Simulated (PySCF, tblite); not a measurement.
# PH (triplet): changes of charge, part 2 of 4

tblite 0.8.0 and PySCF 2.14.0. Atoms count from 0. Earlier steps stand in the parts before.

### Step 16. Optimising the geometry with GFN2-xTB

This step treats PH− (doublet), labelled `[PH-]` (the label fixes atoms and charge, not where charge and spin sit).

The job: settings as JSON, then the geometry in Å.

```
{"job": {"kind": "relax", "xc": "GFN2-xTB", "basis": "xTB"}, "charge": -1, "multiplicity": 2}
P      0.737400    -0.012500    -0.010300
H     -0.726700     0.017500    -0.046300
```

Standard output:

```text
step      E/eV     max force
  0     -85.66054    1.562
  1     -85.72041    1.091
  2     -85.74189    0.945
  3     -85.75796    0.204
  4     -85.75897    0.030
  5     -85.75899    0.001
```

Step by step:

```tsv
step	energy from step 0 (eV)	largest force (eV/Å)
0	0.0000	1.5618
1	-0.0599	1.0906
2	-0.0814	0.9455
3	-0.0974	0.2041
4	-0.0984	0.0300
5	-0.0984	0.0010
```

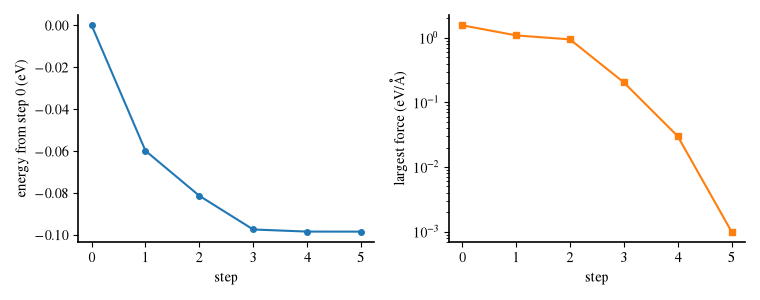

Energy and largest force along the relaxation.

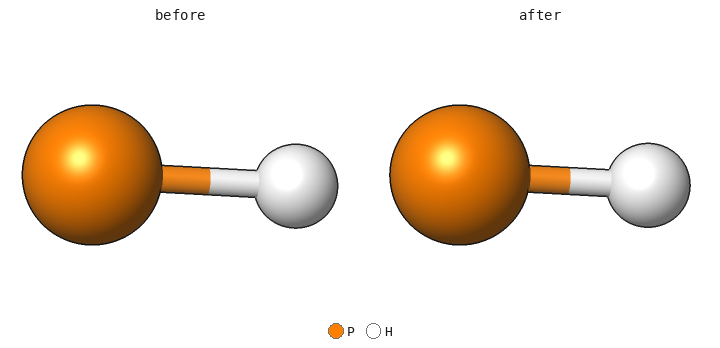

Before and after, at one scale.

The bond:

```tsv
bond	before (Å)	after (Å)	change (Å)
P0–H1	1.465	1.355	-0.110
```

The next job starts from the end point, and lists it.

### Step 17. Infrared spectrum with GFN2-xTB

The job: settings as JSON, then the geometry in Å.

```
{"job": {"kind": "ir", "xc": "GFN2-xTB", "basis": "xTB"}, "charge": -1, "multiplicity": 2}
P      0.682542    -0.011349    -0.011663
H     -0.671823     0.016381    -0.044948
```

Standard output:

```text
mode    cm-1     km/mol
  1    2444.0    405.51
ZPE 14.619  H(298)-E 23.295  G(298)-E -33.909 kJ/mol  S 191.86 J/(mol K)
```

Which atoms move in the most intense modes:

```tsv
cm⁻¹	km/mol	atoms
2444	405.5	H1 97 %
```

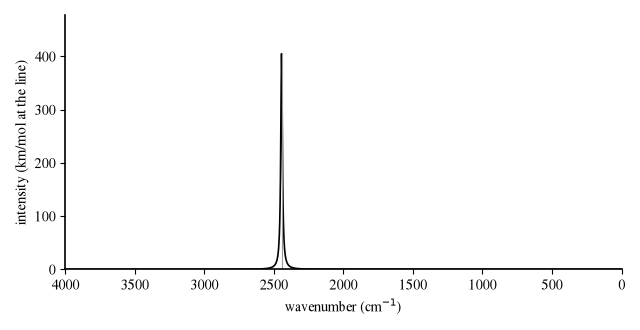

The infrared spectrum from these modes, unscaled. Lines are broadened to a width of 14 cm⁻¹ (Lorentzian).

### Step 18. Relaxing the molecule at PBE0-D3(BJ)/ma-def2-SVP

This step treats PH− (doublet), labelled `[PH-]` (the label fixes atoms and charge, not where charge and spin sit).

The job: settings as JSON, then the geometry in Å.

```
{"job": {"xc": "PBE0", "basis": "ma-def2-SVP", "d3": "d3bj", "grid": 1, "kind": "geom"}, "charge": -1, "multiplicity": 2}
P      0.682542    -0.011349    -0.011663
H     -0.671823     0.016381    -0.044948
```

Standard output:

```text
step   0  E = -341.67157424  max force = 0.043317
step   1  E = -341.67513306  max force = 0.003214
step   2  E = -341.67515984  max force = 0.000704
step   3  E = -341.67516118  max force = 0.000016
optimisation converged
```

It took 0.76 s on 1 thread of Arm Neoverse V1, shared host.

Step by step:

```tsv
step	energy from step 0 (eV)	largest force component (eV/Å)
0	0.0000	2.2275
1	-0.0968	0.1653
2	-0.0976	0.0362
3	-0.0976	0.0008
```

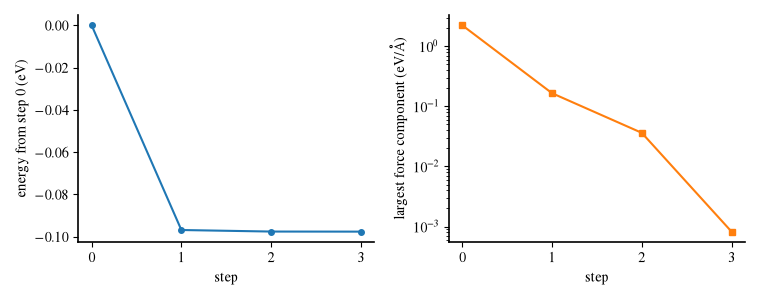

Energy and force, step by step.

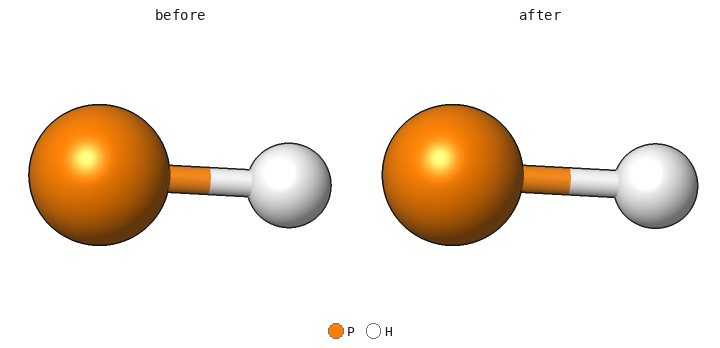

Before and after, at one scale.

The bond:

```tsv
bond	before (Å)	after (Å)	change (Å)
P0–H1	1.355	1.450	+0.095
```

The final coordinates are the input of the step that follows.

```tsv
at the end point	value
point group (found at 0.08 Å tolerance)	Cinfv
rotational constants (GHz, main isotopes)	246.3, 246.3
⟨S²⟩	0.754
```

### Step 19. Harmonic vibrations (PH− (doublet), [PH-]): PBE0-D3(BJ)/ma-def2-SVP

The job: settings as JSON, then the geometry in Å.

```
{"job": {"xc": "PBE0", "basis": "ma-def2-SVP", "d3": "d3bj", "grid": 2, "kind": "hessian"}, "charge": -1, "multiplicity": 2}
P      0.731168    -0.012413    -0.010338
H     -0.717892     0.017464    -0.046224
```

Standard output:

```text
coarse grid: 2248 points
cycle   1  E = -341.6014637085  dE = -1.736e-01  |g| = 1.683e-01  |ddm| = 8.979e-01
cycle   2  E = -341.6051276393  dE = -3.664e-03  |g| = 1.936e-01  |ddm| = 8.167e-01
cycle   3  E = -341.6385260030  dE = -3.340e-02  |g| = 8.617e-03  |ddm| = 3.675e-01
cycle   4  E = -341.6386062459  dE = -8.024e-05  |g| = 2.046e-03  |ddm| = 1.965e-02
cycle   5  E = -341.6386118796  dE = -5.634e-06  |g| = 1.006e-03  |ddm| = 6.785e-03
final grid: 17304 points
cycle   6  E = -341.6751561582  dE = -3.306e-06  |g| = 1.160e-03  |ddm| = 8.460e-03
cycle   7  E = -341.6751565911  dE = -4.328e-07  |g| = 1.003e-03  |ddm| = 3.749e-03
cycle   8  E = -341.6751574415  dE = -8.504e-07  |g| = 9.777e-05  |ddm| = 1.824e-03
cycle   9  E = -341.6751574543  dE = -1.283e-08  |g| = 4.535e-05  |ddm| = 2.717e-04
cycle  10  E = -341.6751574590  dE = -4.674e-09  |g| = 6.104e-06  |ddm| = 2.041e-04
cycle  11  E = -341.6751574591  dE = -1.456e-10  |g| = 7.054e-07  |ddm| = 4.306e-05
cycle  12  E = -341.6751574591  dE = -4.547e-13  |g| = 1.898e-07  |ddm| = 5.002e-06
converged SCF energy = -341.6751574591

mode    cm-1
  1    2270.6
ZPE 13.581  H(298)-E 22.258  G(298)-E -35.281 kJ/mol  S 192.99 J/(mol K)
```

It took 1.8 s on 1 thread of Arm Neoverse V1, shared host.

Zero-point energy 13.58 kJ/mol (xTB gave 14.62).

### Step 20. Single point (PH (triplet)): PBE0-D3(BJ)/ma-def2-TZVP

Geometry: PBE0-D3(BJ)/ma-def2-SVP, that of another charge or spin state.

The job: settings as JSON, then the geometry in Å.

```
{"job": {"kind": "sp", "xc": "PBE0", "basis": "ma-def2-TZVP", "d3": "d3bj", "grid": 2}, "charge": 0, "multiplicity": 3}
P      0.731168    -0.012413    -0.010338
H     -0.717892     0.017464    -0.046224
```

Standard output:

```text
coarse grid: 2248 points
cycle   1  E = -341.7490034158  dE = -1.657e-01  |g| = 9.080e-02  |ddm| = 7.234e-01
cycle   2  E = -341.7534454218  dE = -4.442e-03  |g| = 4.232e-02  |ddm| = 1.146e-01
cycle   3  E = -341.7540285828  dE = -5.832e-04  |g| = 8.101e-03  |ddm| = 4.389e-02
cycle   4  E = -341.7541049372  dE = -7.635e-05  |g| = 1.568e-03  |ddm| = 1.456e-02
cycle   5  E = -341.7541076089  dE = -2.672e-06  |g| = 8.273e-04  |ddm| = 3.263e-03
final grid: 17304 points
cycle   6  E = -341.7544263931  dE = -6.761e-06  |g| = 2.460e-03  |ddm| = 8.686e-03
cycle   7  E = -341.7544275007  dE = -1.108e-06  |g| = 1.633e-03  |ddm| = 4.171e-03
cycle   8  E = -341.7544285488  dE = -1.048e-06  |g| = 7.966e-05  |ddm| = 1.753e-03
cycle   9  E = -341.7544285547  dE = -5.952e-09  |g| = 3.260e-05  |ddm| = 1.352e-04
converged SCF energy = -341.7544285547
```

Wall time 0.31 s (1 thread of Arm Neoverse V1, shared host).

### Step 21. Single point (PH− (doublet), [PH-]): PBE0-D3(BJ)/ma-def2-TZVP

Geometry: PBE0-D3(BJ)/ma-def2-SVP.

The job: settings as JSON, then the geometry in Å.

```
{"job": {"kind": "sp", "xc": "PBE0", "basis": "ma-def2-TZVP", "d3": "d3bj", "grid": 2}, "charge": -1, "multiplicity": 2}
P      0.731168    -0.012413    -0.010338
H     -0.717892     0.017464    -0.046224
```

Standard output:

```text
coarse grid: 2248 points
cycle   1  E = -341.7482368695  dE = -1.650e-01  |g| = 1.798e-01  |ddm| = 7.162e-01
cycle   2  E = -341.7411355677  dE =  7.101e-03  |g| = 2.378e-01  |ddm| = 7.728e-01
cycle   3  E = -341.7900144714  dE = -4.888e-02  |g| = 1.722e-02  |ddm| = 3.869e-01
cycle   4  E = -341.7901416243  dE = -1.272e-04  |g| = 3.387e-03  |ddm| = 1.676e-02
cycle   5  E = -341.7901585577  dE = -1.693e-05  |g| = 1.240e-03  |ddm| = 8.306e-03
cycle   6  E = -341.7901602643  dE = -1.707e-06  |g| = 5.509e-04  |ddm| = 2.369e-03
final grid: 17304 points
cycle   7  E = -341.7901647575  dE = -3.426e-06  |g| = 2.213e-03  |ddm| = 7.155e-03
cycle   8  E = -341.7901643185  dE =  4.390e-07  |g| = 2.208e-03  |ddm| = 5.267e-03
cycle   9  E = -341.7901672019  dE = -2.883e-06  |g| = 1.191e-04  |ddm| = 3.034e-03
cycle  10  E = -341.7901672208  dE = -1.895e-08  |g| = 4.104e-05  |ddm| = 2.812e-04
cycle  11  E = -341.7901672249  dE = -4.110e-09  |g| = 1.562e-05  |ddm| = 1.470e-04
converged SCF energy = -341.7901672249
```

Run time: 0.35 s. Hardware: 1 thread of Arm Neoverse V1, shared host.

### Step 22. Single point (PH− (quartet)): PBE0-D3(BJ)/ma-def2-TZVP

Geometry: PBE0-D3(BJ)/ma-def2-SVP, that of another charge or spin state.

The job: settings as JSON, then the geometry in Å.

```
{"job": {"kind": "sp", "xc": "PBE0", "basis": "ma-def2-TZVP", "d3": "d3bj", "grid": 2}, "charge": -1, "multiplicity": 4}
P      0.721180    -0.006355    -0.005032
H     -0.715975     0.008851    -0.023281
```

Standard output:

```text
coarse grid: 2248 points
cycle   1  E = -341.6789505356  dE = -9.133e-02  |g| = 1.033e-01  |ddm| = 3.382e+00
cycle   2  E = -341.6961894929  dE = -1.724e-02  |g| = 6.033e-02  |ddm| = 2.061e+00
cycle   3  E = -341.7008741485  dE = -4.685e-03  |g| = 2.068e-02  |ddm| = 5.647e-01
cycle   4  E = -341.7023878768  dE = -1.514e-03  |g| = 1.086e-02  |ddm| = 5.581e-01
cycle   5  E = -341.7038430115  dE = -1.455e-03  |g| = 6.629e-03  |ddm| = 6.983e-01
cycle   6  E = -341.7046953873  dE = -8.524e-04  |g| = 4.570e-03  |ddm| = 4.941e-01
cycle   7  E = -341.7054852672  dE = -7.899e-04  |g| = 3.131e-03  |ddm| = 6.170e-01
cycle   8  E = -341.7058962859  dE = -4.110e-04  |g| = 1.962e-03  |ddm| = 4.962e-01
cycle   9  E = -341.7062357547  dE = -3.395e-04  |g| = 1.731e-03  |ddm| = 5.851e-01
cycle  10  E = -341.7065041470  dE = -2.684e-04  |g| = 2.546e-03  |ddm| = 4.655e-01
cycle  11  E = -341.7063911788  dE =  1.130e-04  |g| = 4.369e-03  |ddm| = 1.740e-01
cycle  12  E = -341.7067765715  dE = -3.854e-04  |g| = 5.968e-03  |ddm| = 9.456e-01
cycle  13  E = -341.7068109490  dE = -3.438e-05  |g| = 3.204e-03  |ddm| = 1.599e-02
cycle  14  E = -341.7068827681  dE = -7.182e-05  |g| = 3.834e-03  |ddm| = 3.939e-01
cycle  15  E = -341.7069017936  dE = -1.903e-05  |g| = 1.298e-03  |ddm| = 1.452e-02
cycle  16  E = -341.7069146481  dE = -1.285e-05  |g| = 1.738e-04  |ddm| = 2.227e-01
cycle  17  E = -341.7069149503  dE = -3.022e-07  |g| = 1.415e-04  |ddm| = 2.751e-02
final grid: 17304 points
cycle  18  E = -341.7061850081  dE = -8.837e-06  |g| = 2.144e-03  |ddm| = 2.337e-02
cycle  19  E = -341.7061860831  dE = -1.075e-06  |g| = 1.355e-03  |ddm| = 8.749e-03
cycle  20  E = -341.7061867206  dE = -6.375e-07  |g| = 1.057e-04  |ddm| = 4.084e-03
cycle  21  E = -341.7061868179  dE = -9.736e-08  |g| = 5.985e-05  |ddm| = 4.418e-03
cycle  22  E = -341.7061869005  dE = -8.252e-08  |g| = 5.798e-05  |ddm| = 5.181e-03
cycle  23  E = -341.7061870078  dE = -1.074e-07  |g| = 2.997e-05  |ddm| = 9.697e-03
cycle  24  E = -341.7061870477  dE = -3.989e-08  |g| = 8.740e-06  |ddm| = 8.347e-03
cycle  25  E = -341.7061870505  dE = -2.788e-09  |g| = 1.737e-06  |ddm| = 2.671e-03
converged SCF energy = -341.7061870505
```

It took 0.56 s on 1 thread of Arm Neoverse V1, shared host.

### Step 23. Changes of charge: PBE0-D3(BJ)/ma-def2-TZVP

This step combines the energies above: geometries from PBE0-D3(BJ)/ma-def2-SVP, zero-point and thermal terms from PBE0-D3(BJ)/ma-def2-SVP.

The job: settings as JSON, then the geometry in Å.

```
{"job": {"kind": "rx", "dirs": [1, -1], "geom": {"xc": "PBE0", "basis": "ma-def2-SVP", "d3": "d3bj", "grid": 1}, "hess": 1, "level": {"xc": "PBE0", "basis": "ma-def2-TZVP", "d3": "d3bj"}}, "charge": 0, "multiplicity": 3}
P      0.721180    -0.006355    -0.005032
H     -0.715975     0.008851    -0.023281
```

Output (the driver's rows laid out field by field):

```text
ionisation and electron attachment, PBE0-D3(BJ)/ma-def2-TZVP // PBE0-D3(BJ)/ma-def2-SVP

row 1
  change                  oxidation
  charge                  1
  multiplicity            2
  vertical_ev             10.2825
  vertical_s2             0.756
  formula                 HP
  kept                    yes
  pieces                  1
  point_group             Cinfv
  adiabatic_electronic_ev 10.2832
  adiabatic_ev            10.2832
  free_energy_ev          10.2934
  s2                      0.756
  bonds_moved             0 1 1.437 1.443
  spin_on                 0 P 1.022
  charge_moved            0 P 0.899; 1 H 0.101
  vertical_back_ev        10.2818
  relaxation_parent_ev    0.0015
  relaxation_ion_ev       -0.0007
  reorganisation_ev       0.0008

row 2
  change                  oxidation
  charge                  1
  multiplicity            4
  vertical_ev             11.8296
  vertical_s2             3.751
  not_relaxed             yes

row 3
  change                  reduction
  charge                  -1
  multiplicity            2
  vertical_ev             0.9696
  vertical_s2             0.757
  formula                 HP
  smiles                  [PH-]
  kept                    yes
  pieces                  1
  point_group             Cinfv
  adiabatic_electronic_ev 0.9687
  adiabatic_ev            0.9751
  free_energy_ev          0.9651
  s2                      0.757
  bonds_moved             0 1 1.437 1.45
  spin_on                 0 P 1.019
  charge_moved            0 P -0.943
  vertical_back_ev        0.9725
  relaxation_parent_ev    0.0038
  relaxation_ion_ev       -0.0009
  reorganisation_ev       0.0029

row 4
  change                  reduction
  charge                  -1
  multiplicity            4
  vertical_ev             -1.3165
  vertical_s2             3.759
  unbound                 yes
```

It took 11 s on 1 thread of Arm Neoverse V1, shared host.

Energy taken up on oxidation, or given off on reduction (eV; adiabatic with zero-point energy):

```tsv
change	product	vertical	adiabatic	free energy	reorganisation	⟨S²⟩
oxidation (multiplicity 2)	HP	10.28	10.28	10.29	0.00	0.76
oxidation (multiplicity 4)	–	11.83	–	–	–	–
reduction (multiplicity 2)	[PH-]	0.97	0.98	0.97	0.00	0.76
reduction (multiplicity 4)	–	-1.32	–	–	–	–
```

On oxidation to multiplicity 2 charge changes most on P0 (+0.90 e), H1 (+0.10 e); the spin sits on P0 (1.02); the bond P0–H1 goes from 1.437 to 1.443 Å.

On reduction to multiplicity 2 charge changes most on P0 (-0.94 e); the spin sits on P0 (1.02); the bond P0–H1 goes from 1.437 to 1.450 Å.

### Step 24. Single point (PH (triplet)): wavefunction

Geometry: PBE0-D3(BJ)/ma-def2-SVP.

The job: settings as JSON, then the geometry in Å.

```
{"job": {"kind": "sp", "xc": "CCSD(T)", "basis": "aug-cc-pVTZ", "grid": 2}, "charge": 0, "multiplicity": 3}
P      0.721180    -0.006355    -0.005032
H     -0.715975     0.008851    -0.023281
```

Level: wavefunction single point, frozen core, gas phase.

Standard output:

```text
final grid: 17304 points
cycle   1  E = -341.2759017719  dE = -3.252e-01  |g| = 1.280e-01  |ddm| = 1.407e+00
cycle   2  E = -341.2946610033  dE = -1.876e-02  |g| = 4.686e-02  |ddm| = 3.400e-01
cycle   3  E = -341.2971613153  dE = -2.500e-03  |g| = 2.042e-02  |ddm| = 1.017e-01
cycle   4  E = -341.2979340668  dE = -7.728e-04  |g| = 6.403e-03  |ddm| = 7.177e-02
cycle   5  E = -341.2980199193  dE = -8.585e-05  |g| = 2.094e-03  |ddm| = 2.435e-02
cycle   6  E = -341.2980316241  dE = -1.170e-05  |g| = 9.814e-04  |ddm| = 8.816e-03
cycle   7  E = -341.2980347992  dE = -3.175e-06  |g| = 5.045e-04  |ddm| = 5.223e-03
cycle   8  E = -341.2980357920  dE = -9.928e-07  |g| = 1.219e-04  |ddm| = 4.543e-03
cycle   9  E = -341.2980358364  dE = -4.441e-08  |g| = 3.178e-05  |ddm| = 9.100e-04
cycle  10  E = -341.2980358392  dE = -2.766e-09  |g| = 4.606e-06  |ddm| = 2.103e-04
converged SCF energy = -341.2980358392
E(HF, exact integrals) = -341.2980356197
E(MP2) = -341.4061716329
E(CCSD) = -341.4300761826
E(CCSD(T)) = -341.4348646619
T1 diagnostic = 0.0256
```

It took 8.7 s on 1 thread of Arm Neoverse V1, shared host; peak memory 1.2 GiB.

### Step 25. Single point (PH+ (doublet)): wavefunction

Geometry: PBE0-D3(BJ)/ma-def2-SVP, that of another charge or spin state.

The job: settings as JSON, then the geometry in Å.

```
{"job": {"kind": "sp", "xc": "CCSD(T)", "basis": "aug-cc-pVTZ", "grid": 2}, "charge": 1, "multiplicity": 2}
P      0.721180    -0.006355    -0.005032
H     -0.715975     0.008851    -0.023281
```

Method: wavefunction single point, frozen core, gas phase.

Standard output:

```text
final grid: 17304 points
cycle   1  E = -340.8795997188  dE =  7.110e-02  |g| = 2.422e-01  |ddm| = 1.480e+00
cycle   2  E = -340.9393515559  dE = -5.975e-02  |g| = 6.514e-02  |ddm| = 7.611e-01
cycle   3  E = -340.9422832720  dE = -2.932e-03  |g| = 2.072e-02  |ddm| = 1.694e-01
cycle   4  E = -340.9428722515  dE = -5.890e-04  |g| = 6.968e-03  |ddm| = 8.248e-02
cycle   5  E = -340.9429518399  dE = -7.959e-05  |g| = 1.792e-03  |ddm| = 2.862e-02
cycle   6  E = -340.9429583030  dE = -6.463e-06  |g| = 6.068e-04  |ddm| = 7.757e-03
cycle   7  E = -340.9429593545  dE = -1.052e-06  |g| = 3.132e-04  |ddm| = 2.940e-03
cycle   8  E = -340.9429597258  dE = -3.713e-07  |g| = 1.067e-04  |ddm| = 2.660e-03
cycle   9  E = -340.9429597635  dE = -3.770e-08  |g| = 2.179e-05  |ddm| = 1.011e-03
cycle  10  E = -340.9429597646  dE = -1.127e-09  |g| = 3.288e-06  |ddm| = 1.630e-04
converged SCF energy = -340.9429597646
E(HF, exact integrals) = -340.9429591830
E(MP2) = -341.0333947121
E(CCSD) = -341.0592374506
E(CCSD(T)) = -341.0624449915
T1 diagnostic = 0.0222
```

Run time: 7.7 s. Hardware: 1 thread of Arm Neoverse V1, shared host; peak memory 1.2 GiB.

### Step 26. Single point (PH (triplet)): wavefunction

Geometry: PBE0-D3(BJ)/ma-def2-SVP, that of another charge or spin state.

The job: settings as JSON, then the geometry in Å.

```
{"job": {"kind": "sp", "xc": "CCSD(T)", "basis": "aug-cc-pVTZ", "grid": 2}, "charge": 0, "multiplicity": 3}
P      0.726735    -0.012624    -0.010176
H     -0.715889     0.017598    -0.046461
```

With the program's defaults for keys left out, this is: wavefunction single point, frozen core, gas phase.

Standard output:

```text
final grid: 17304 points
cycle   1  E = -341.2757668102  dE = -3.283e-01  |g| = 1.279e-01  |ddm| = 1.405e+00
cycle   2  E = -341.2945338232  dE = -1.877e-02  |g| = 4.687e-02  |ddm| = 3.400e-01
cycle   3  E = -341.2970381789  dE = -2.504e-03  |g| = 2.043e-02  |ddm| = 1.018e-01
cycle   4  E = -341.2978129840  dE = -7.748e-04  |g| = 6.403e-03  |ddm| = 7.204e-02
cycle   5  E = -341.2978986200  dE = -8.564e-05  |g| = 2.082e-03  |ddm| = 2.443e-02
cycle   6  E = -341.2979101493  dE = -1.153e-05  |g| = 9.699e-04  |ddm| = 8.763e-03
cycle   7  E = -341.2979132482  dE = -3.099e-06  |g| = 5.074e-04  |ddm| = 5.086e-03
cycle   8  E = -341.2979142697  dE = -1.022e-06  |g| = 1.257e-04  |ddm| = 4.574e-03
cycle   9  E = -341.2979143183  dE = -4.853e-08  |g| = 3.279e-05  |ddm| = 9.545e-04
cycle  10  E = -341.2979143212  dE = -2.990e-09  |g| = 4.737e-06  |ddm| = 2.205e-04
converged SCF energy = -341.2979143212
E(HF, exact integrals) = -341.2979139230
E(MP2) = -341.4060829364
E(CCSD) = -341.4300170496
E(CCSD(T)) = -341.4348171118
T1 diagnostic = 0.0256
```

It took 8.7 s on 1 thread of Arm Neoverse V1, shared host; peak memory 1.2 GiB.

### Step 27. Single point (PH+ (doublet)): wavefunction

Geometry: PBE0-D3(BJ)/ma-def2-SVP.

The job: settings as JSON, then the geometry in Å.

```
{"job": {"kind": "sp", "xc": "CCSD(T)", "basis": "aug-cc-pVTZ", "grid": 2}, "charge": 1, "multiplicity": 2}
P      0.726735    -0.012624    -0.010176
H     -0.715889     0.017598    -0.046461
```

With the program's defaults for keys left out, this is: wavefunction single point, frozen core, gas phase.

Standard output:

```text
final grid: 17304 points
cycle   1  E = -340.8794186799  dE =  6.807e-02  |g| = 2.422e-01  |ddm| = 1.478e+00
cycle   2  E = -340.9392272944  dE = -5.981e-02  |g| = 6.520e-02  |ddm| = 7.616e-01
cycle   3  E = -340.9421631168  dE = -2.936e-03  |g| = 2.074e-02  |ddm| = 1.689e-01
cycle   4  E = -340.9427537064  dE = -5.906e-04  |g| = 6.970e-03  |ddm| = 8.246e-02
cycle   5  E = -340.9428332476  dE = -7.954e-05  |g| = 1.787e-03  |ddm| = 2.866e-02
cycle   6  E = -340.9428396361  dE = -6.389e-06  |g| = 5.975e-04  |ddm| = 7.732e-03
cycle   7  E = -340.9428406515  dE = -1.015e-06  |g| = 3.097e-04  |ddm| = 2.866e-03
cycle   8  E = -340.9428410173  dE = -3.657e-07  |g| = 1.090e-04  |ddm| = 2.606e-03
cycle   9  E = -340.9428410578  dE = -4.051e-08  |g| = 2.247e-05  |ddm| = 1.048e-03
cycle  10  E = -340.9428410590  dE = -1.237e-09  |g| = 3.392e-06  |ddm| = 1.721e-04
converged SCF energy = -340.9428410590
E(HF, exact integrals) = -340.9428400773
E(MP2) = -341.0333125186
E(CCSD) = -341.0591855364
E(CCSD(T)) = -341.0624023395
T1 diagnostic = 0.0223
```

Wall time 7.7 s (1 thread of Arm Neoverse V1, shared host); peak memory 1.2 GiB.

### Step 28. Single point (PH+ (quartet)): wavefunction

Geometry: PBE0-D3(BJ)/ma-def2-SVP, that of another charge or spin state.

The job: settings as JSON, then the geometry in Å.

```
{"job": {"kind": "sp", "xc": "CCSD(T)", "basis": "aug-cc-pVTZ", "grid": 2}, "charge": 1, "multiplicity": 4}
P      0.721180    -0.006355    -0.005032
H     -0.715975     0.008851    -0.023281
```

Method: wavefunction single point, frozen core, gas phase.

Standard output:

```text
final grid: 17304 points
cycle   1  E = -340.8199190092  dE =  1.308e-01  |g| = 2.593e-01  |ddm| = 1.559e+00
cycle   2  E = -340.8971203309  dE = -7.720e-02  |g| = 7.497e-02  |ddm| = 8.999e-01
cycle   3  E = -340.9027780074  dE = -5.658e-03  |g| = 2.987e-02  |ddm| = 2.553e-01
cycle   4  E = -340.9047167732  dE = -1.939e-03  |g| = 1.586e-02  |ddm| = 1.305e-01
cycle   5  E = -340.9055757018  dE = -8.589e-04  |g| = 7.565e-03  |ddm| = 8.030e-02
cycle   6  E = -340.9058193308  dE = -2.436e-04  |g| = 3.298e-03  |ddm| = 4.879e-02
cycle   7  E = -340.9058647554  dE = -4.542e-05  |g| = 1.297e-03  |ddm| = 2.591e-02
cycle   8  E = -340.9058715465  dE = -6.791e-06  |g| = 3.074e-04  |ddm| = 1.318e-02
cycle   9  E = -340.9058717418  dE = -1.954e-07  |g| = 6.386e-05  |ddm| = 2.008e-03
cycle  10  E = -340.9058717487  dE = -6.882e-09  |g| = 1.399e-05  |ddm| = 4.095e-04
converged SCF energy = -340.9058717487
E(HF, exact integrals) = -340.9058813636
E(MP2) = -340.9796167576
E(CCSD) = -340.9993679387
E(CCSD(T)) = -341.0027260200
T1 diagnostic = 0.0429
```

Wall time 8 s (1 thread of Arm Neoverse V1, shared host); peak memory 1.2 GiB.

(Part 2 of 4 ends here.)
